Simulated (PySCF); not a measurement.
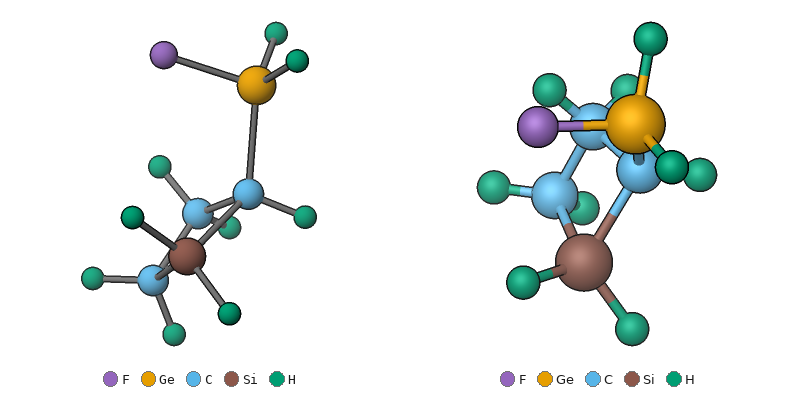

Both panels show the same species.

The computed structure is the end point of a GFN2-xTB optimisation. No frequency run is at hand to confirm it as a minimum.

Description:

The molecule is C3H9FGeSi. As SMILES it reads `[F][GeH2][C@@H]1CC[SiH2]1`. Among its groups: Si–H bond. The point group is C1. Coordination, clear cases only: 1 Ge tetrahedral; 1 C tetrahedral.

The parts below concern this one geometry. Atoms keep their numbers from picture to picture.

Shape

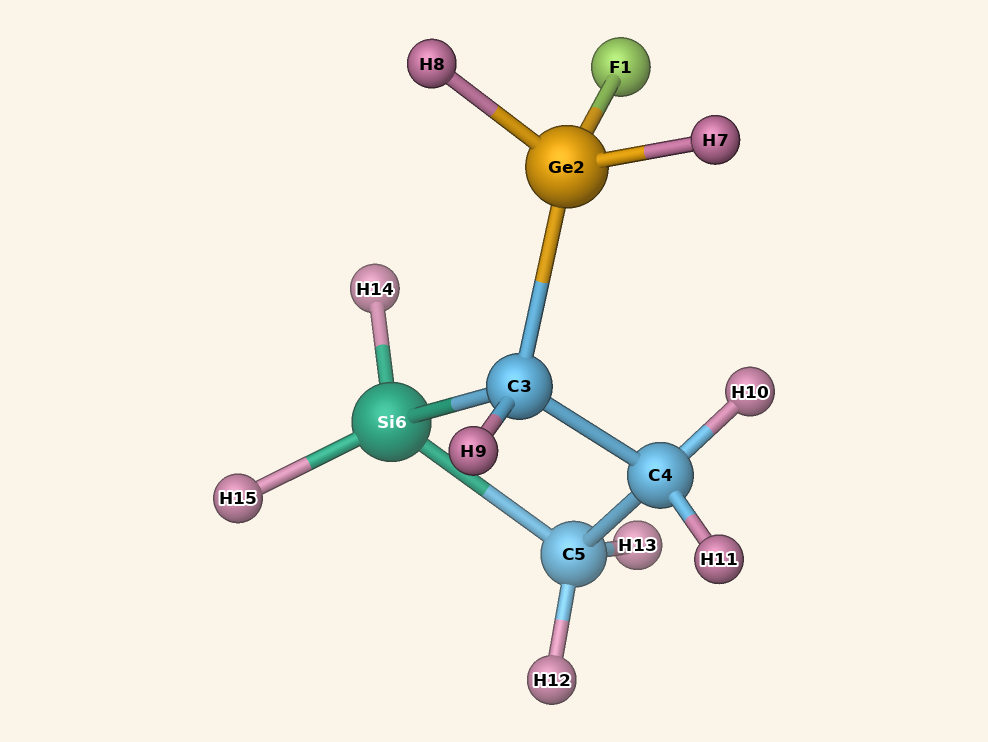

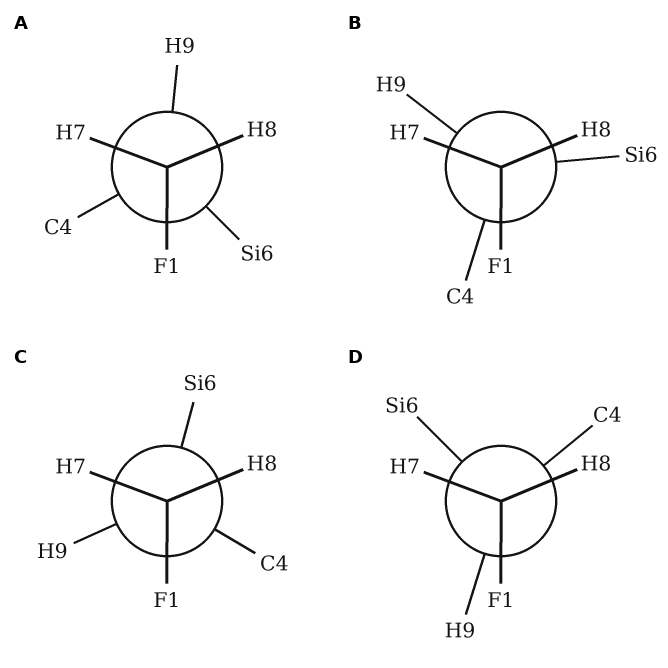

Atoms fade into the background with distance from the viewer. Bonds that would overlap in a projection are set slightly apart. No frequency run is at hand to confirm it as a minimum.

Question: Which Newman projection shows the view along Ge2–C3, with Ge2 in front?

Answer: A. The torsion angle F1–Ge2–C3–Si6 is −45°, synclinal (gauche).

Spin–spin coupling

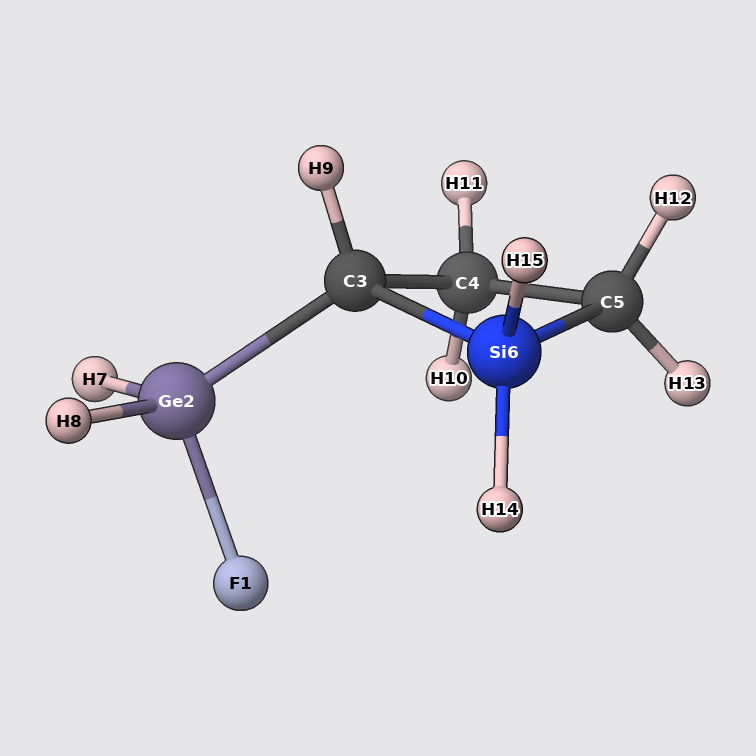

No frequency run is at hand to confirm it as a minimum. Properties computed with B3LYP/pcJ-1 (pcSseg-1 on Ge) indirect spin-spin coupling, non-relativistic, gas phase (PySCF 2.14.0). Isotopes: 13C, 19F, 1H, 29Si.

Give the spin–spin coupling constants of these pairs, with the number of bonds between them: C3/Si6, C5/Si6, Si6/H15, F1/H7, F1/C3, F1/H8, C4/Si6, Si6/H12, Si6/H9, Si6/H13, F1/H9, Si6/H10, Si6/H7.

```tsv
pair	bonds apart	J (Hz)
C3, Si6	1	−34.3
C5, Si6	1	−43.5
Si6, H15	1	−214.5
F1, H7	2	45.6
F1, C3	2	10.8
F1, H8	2	38.5
C4, Si6	2	11.1
Si6, H12	2	5.4
Si6, H9	2	6.2
Si6, H13	2	5.7
F1, H9	3	13.7
Si6, H10	3	−1.4
Si6, H7	3	−6.8
```

Density functionals are unreliable for couplings to fluorine, so those rows may be far off.

Electronic properties

No frequency run is at hand to confirm it as a minimum. Properties computed with B3LYP/pcJ-1 (pcSseg-1 on Ge), gas phase (PySCF 2.14.0).

Question: What is the dipole moment?

Answer: 2.78 D.

Quadrupole coupling

No frequency run is at hand to confirm it as a minimum. Electric field gradients from the ground-state density, B3LYP/pcJ-1 (pcSseg-1 on Ge) (PySCF 2.14.0), non-relativistic apart from any core potentials.

Give the largest field-gradient component, the quadrupole coupling constant and the asymmetry for 73Ge at Ge2 (Q = −196 mb), 2H at H7 (Q = 2.86 mb), 2H at H8 (Q = 2.86 mb).

```tsv
atom	V_zz (a.u.)	e²qQ/h (MHz)	η
Ge2	2.218	−102.1	0.01
H7	0.148	0.099	0.02
H8	0.148	0.100	0.01
```

The geometry is semi-empirical. Around Ge, Si such bond lengths and angles can be off by a tenth of an ångström or more and by several degrees, and values that hang on the shape move with them.

Cost: the PySCF run behind this (15 atoms in its input) took 2.7 min of wall time on one thread of Arm Neoverse N1, with a peak memory of 1.1 GiB. The host was shared with other jobs.
